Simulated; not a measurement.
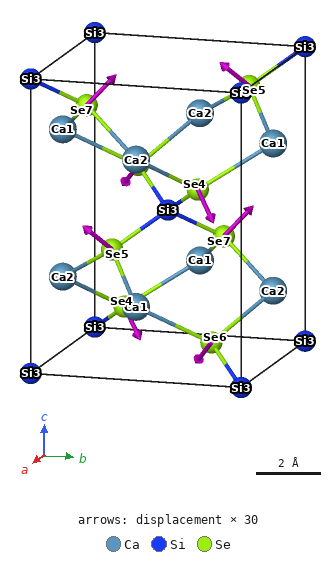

A relaxation of crystalline Ca$_{2}$SiSe$_{4}$ (a generated structure, set up in I-42m). The starting structure is drawn; purple arrows show the displacements (the part carried along by the change of the cell is left out), magnified 30 times.

The picture is a ball-and-stick view of the conventional cell (2 times the calculation's cell), seen slightly off an axis. Lengths and directions refer to the drawn axes.

Computed with an electronic-structure code, DFT PBE, scalar-relativistic, plane waves, PAW. Set-up: plane-wave cutoff 420 eV; k-point mesh 6 × 6 × 6; occupations gaussian; smearing width 0.02 eV; no spin polarisation; cell relaxed at fixed volume; force threshold 0.01 eV/Å; at most 30 steps.

**Which element moves most?**

Selenium: up to 0.047 Å, against 0.000 Å for silicon.

**Describe the change and its energy.**

The largest moves relative to the cell, 0.047 Å, are those of Se4, Se5, Se6 and Se7. Se6 goes along [−1 −1 −1]. Si and Ca stay in place. The drawn cell changes at constant volume: a = b 6.966 → 7.002 Å (+0.5 %), c 9.565 → 9.466 Å (−1.0 %). Among the contacts that change: Si3–Se4 2.273 → 2.295 Å, Ca1–Se4 2.834 → 2.847 Å. Among the angles between lasting bonds that change: Se4–Si3–Se6 124.1° → 127.0°. The space group stays I-42m (No. 121). Over 3 accepted moves (4 points after the start) the energy falls by 16.4 meV per cell of the calculation. The largest force component goes from 0.15 to 0.0079 eV/Å. The pressure goes from 1.31 to 0.53 GPa. At 1 point the geometry stayed and the basis and grid were re-selected for the new cell (energy shift of less than 0.05 meV per cell of the calculation at most each time).

Timing: the PBE fixed-volume relaxation behind this (7 atoms in its input) took 2.4 min on one thread of Arm Neoverse V2, with a peak memory of 0.59 GiB. Command: `dft run input.yaml --threads 1 --pin off --max-ram 2560MiB --backend cpu --events-out ev --progress --plain --runs-dir out`. The host was shared with other jobs. The program was a development build.
